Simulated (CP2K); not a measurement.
**C3H4B (SMILES BC1=[C]C1) at PM3**

What is the vertical electron affinity of C3H4B at PM3? Input form: an ASE script.

The results are computed with CP2K 2026.2.

5 further runs of the same task are left out: 5 set aside as unsound or not needed.

### 1 Starting point

C3H4B has 8 atoms, charge 0, and is taken as a doublet. SMILES: `BC1=[C]C1`. The coordinates come from a GFN2-xTB relaxation.

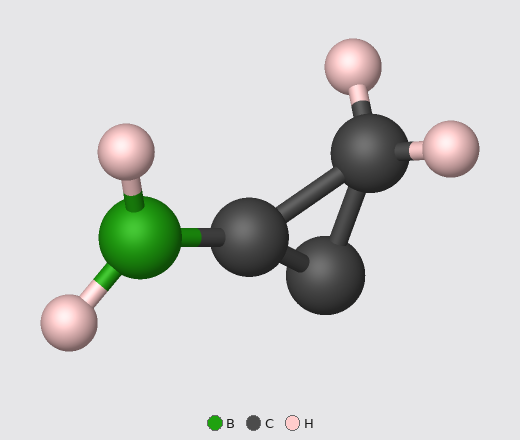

The structure, seen from a chosen angle (boron green, carbon dark grey, hydrogen pink).

### 2 Energy and forces at PM3

Input file molecule.xyz:

```xyz
8

B     -0.240210     1.517870     0.020800
C      0.271420     0.155730     0.326000
C      0.959580    -0.791410     0.912930
C      0.124180    -1.386700    -0.126710
H     -1.041560     1.659450    -0.821710
H      0.155580     2.436650     0.625700
H     -0.786810    -1.909110     0.136340
H      0.557830    -1.682460    -1.073350
```

Input file job.py:

```python
import numpy as np
from ase.io import read
from ase.calculators.cp2k import CP2K

atoms = read("molecule.xyz")
atoms.set_cell([18.0, 20.3, 18.0])
atoms.center()
cp2k_input = """
&FORCE_EVAL
  METHOD QS
  &DFT
    CHARGE 0
    MULTIPLICITY 2
    UKS T
    &QS
      METHOD PM3
      EPS_DEFAULT 1.0E-10
      &SE
        &COULOMB
          CUTOFF [angstrom] 50
          RC_RANGE [angstrom] 0
        &END COULOMB
        &EXCHANGE
          CUTOFF [angstrom] 50
          RC_RANGE [angstrom] 0
        &END EXCHANGE
      &END SE
    &END QS
    ! isolated system
    &POISSON
      PERIODIC NONE
      POISSON_SOLVER ANALYTIC
    &END POISSON
    ! self-consistent field
    &SCF
      SCF_GUESS ATOMIC
      EPS_SCF 1.0E-06
      MAX_SCF 80
      &DIAGONALIZATION
        ALGORITHM STANDARD
      &END DIAGONALIZATION
      &MIXING
        METHOD DIRECT_P_MIXING
        ALPHA 0.4
      &END MIXING
    &END SCF
    ! extra output
    &PRINT
      &MOMENTS
        PERIODIC F
        REFERENCE COM
        MAX_MOMENT 1
      &END MOMENTS
      &MO ON
        ENERGIES T
        OCCUPATION_NUMBERS T
        NDIGITS 6
        &EACH
          QS_SCF 0
        &END EACH
        ADD_LAST NUMERIC
      &END MO
      &HIRSHFELD OFF
      &END HIRSHFELD
    &END PRINT
  &END DFT
  &SUBSYS
  &END SUBSYS
&END FORCE_EVAL
"""
cp2k = CP2K(command="cp2k.psmp -s", label="run", inp=cp2k_input, basis_set=None, basis_set_file=None, potential_file=None, pseudo_potential=None, xc=None, cutoff=None, max_scf=None, charge=None, uks=False,
            force_eval_method=None, print_level="LOW", poisson_solver=None, stress_tensor=False)
atoms.calc = cp2k
print("E / eV:", round(atoms.get_potential_energy(), 6))
forces = atoms.get_forces()
print(np.array2string(forces, precision=5, suppress_small=True))
print("largest force / (eV/A): %.4f" % np.linalg.norm(forces, axis=1).max())
```

Command:

```bash
$ OMP_NUM_THREADS=1 python job.py
```

Log:

```text
E / eV: -468.796558
[[-0.03837 -0.09994 -0.05147]
 [ 0.34117 -1.30533  0.1336 ]
 [-0.33268  0.01364 -0.3696 ]
 [ 0.5243   1.13853  0.80165]
 [-0.29922  0.23648 -0.28667]
 [ 0.07522  0.47341  0.1656 ]
 [-0.28896 -0.25405 -0.05603]
 [ 0.01855 -0.20274 -0.33708]]
largest force / (eV/A): 1.4879
```

run.out:

```text
CP2K| version string:                                       CP2K version 2026.2
 CP2K| Input file name                                                   run.inp

 GLOBAL| Basis set file name                                           BASIS_SET
 GLOBAL| Potential file name                                           POTENTIAL
 GLOBAL| Coordinate file name                                      __STD_INPUT__
 GLOBAL| Method name                                                        CP2K
 GLOBAL| Project name                                                        run
 GLOBAL| Run type                                                   ENERGY_FORCE
 GLOBAL| FFT library                                                       FFTW3
 GLOBAL| Diagonalization library                                       ScaLAPACK
 GLOBAL| Global print level                                                  LOW
 GLOBAL| Total number of message passing processes                             1
 GLOBAL| Number of threads for this process                                    1
 GLOBAL| CPU model name                                                  UNKNOWN

 GENERATE|  Preliminary Number of Bonds generated:                             0
 GENERATE|  Achieved consistency in connectivity generation.

 *** WARNING in qs_kind_types.F:2264 :: Information provided in the input ***
[... 5 lines left out ...]
 *** WARNING in qs_kind_types.F:2264 :: Information provided in the input ***
[... 90 lines left out ...]
  *** SCF run converged in    25 steps ***
[... 9 lines left out ...]
  Heat of formation [kcal/mol]:                               148.73404195854357
[... 24 lines left out ...]
 SE_DIPOLE| Moment [a.u.]           0.28827643      -0.03751785       0.31328328
[... 1 line left out ...]
 SE_DIPOLE| Derivative [a.u.]       0.00000000       0.00000000       0.00000000
[... 27 lines left out ...]
 -------------------------------------------------------------------------------
```

It took 0.92 s on 1 thread of Arm Neoverse V1, shared host.

### 3 The singlet anion at the same level

molecule.xyz is that of step 2.

job.py: that of step 2 with these lines changed.

```diff
@@ -9,7 +9,5 @@
 &FORCE_EVAL
-  METHOD QS
+  METHOD QUICKSTEP
   &DFT
-    CHARGE 0
-    MULTIPLICITY 2
-    UKS T
+    CHARGE -1
     &QS
@@ -28,3 +26,2 @@
     &END QS
-    ! isolated system
     &POISSON
@@ -33,3 +30,2 @@
     &END POISSON
-    ! self-consistent field
     &SCF
@@ -37,3 +33,3 @@
       EPS_SCF 1.0E-06
-      MAX_SCF 80
+      MAX_SCF 100
       &DIAGONALIZATION
@@ -46,3 +42,2 @@
     &END SCF
-    ! extra output
     &PRINT
@@ -70,5 +65,5 @@
 """
-cp2k = CP2K(command="cp2k.psmp -s", label="run", inp=cp2k_input, basis_set=None, basis_set_file=None, potential_file=None, pseudo_potential=None, xc=None, cutoff=None, max_scf=None, charge=None, uks=False,
+calc = CP2K(command="cp2k.psmp -s", label="run", inp=cp2k_input, basis_set=None, basis_set_file=None, potential_file=None, pseudo_potential=None, xc=None, cutoff=None, max_scf=None, charge=None, uks=False,
             force_eval_method=None, print_level="LOW", poisson_solver=None, stress_tensor=False)
-atoms.calc = cp2k
+atoms.calc = calc
 print("E / eV:", round(atoms.get_potential_energy(), 6))
```

Command:

```bash
$ OMP_NUM_THREADS=1 python job.py
```

Log:

```text
E / eV: -470.509042
[[ 0.65328 -1.76086  0.39846]
 [-2.15027 -0.53327 -2.48944]
 [ 2.91051 -1.09245  3.02919]
 [-0.8711   2.91194 -0.41317]
 [-0.43866  0.31481 -0.42559]
 [ 0.09561  0.65497  0.22215]
 [-0.19602 -0.26535 -0.07044]
 [-0.00335 -0.22979 -0.25115]]
largest force / (eV/A): 4.3406
```

run.out:

```text
CP2K| version string:                                       CP2K version 2026.2
 CP2K| Input file name                                                   run.inp

 GLOBAL| Basis set file name                                           BASIS_SET
 GLOBAL| Potential file name                                           POTENTIAL
 GLOBAL| Coordinate file name                                      __STD_INPUT__
 GLOBAL| Method name                                                        CP2K
 GLOBAL| Project name                                                        run
 GLOBAL| Run type                                                   ENERGY_FORCE
 GLOBAL| FFT library                                                       FFTW3
 GLOBAL| Diagonalization library                                       ScaLAPACK
 GLOBAL| Global print level                                                  LOW
 GLOBAL| Total number of message passing processes                             1
 GLOBAL| Number of threads for this process                                    1
 GLOBAL| CPU model name                                                  UNKNOWN

 GENERATE|  Preliminary Number of Bonds generated:                             0
 GENERATE|  Achieved consistency in connectivity generation.

 *** WARNING in qs_kind_types.F:2264 :: Information provided in the input ***
[... 5 lines left out ...]
 *** WARNING in qs_kind_types.F:2264 :: Information provided in the input ***
[... 74 lines left out ...]
  *** SCF run converged in    17 steps ***
[... 9 lines left out ...]
  Heat of formation [kcal/mol]:                               109.24321130665338
[... 13 lines left out ...]
 SE_DIPOLE| Moment [a.u.]           0.87041037      -0.53021539       0.86766843
[... 1 line left out ...]
 SE_DIPOLE| Derivative [a.u.]       0.00000000       0.00000000       0.00000000
[... 27 lines left out ...]
 -------------------------------------------------------------------------------
```

Run time: 0.9 s. Hardware: 1 thread of Arm Neoverse V1, shared host.

### 4 Summary of results

At PM3:

| quantity | value |
| --- | --- |
| doublet C3H4B: total energy | -17.22796 Eh |
| doublet C3H4B: dipole moment | 1.09 D |
| doublet C3H4B: HOMO energy (highest over α and β) | -10.08 eV |
| doublet C3H4B: heat of formation | 148.7 kcal/mol |
| singlet anion: total energy | -17.29089 Eh |
| singlet anion: HOMO energy | -2.25 eV |
| singlet anion: heat of formation | 109.2 kcal/mol |
| vertical electron affinity (to the singlet anion) | 1.712 eV |

At fixed nuclei the extra electron is bound by 1.71 eV (165 kJ/mol). A minimal valence basis can't be trusted even for the sign of an electron affinity.
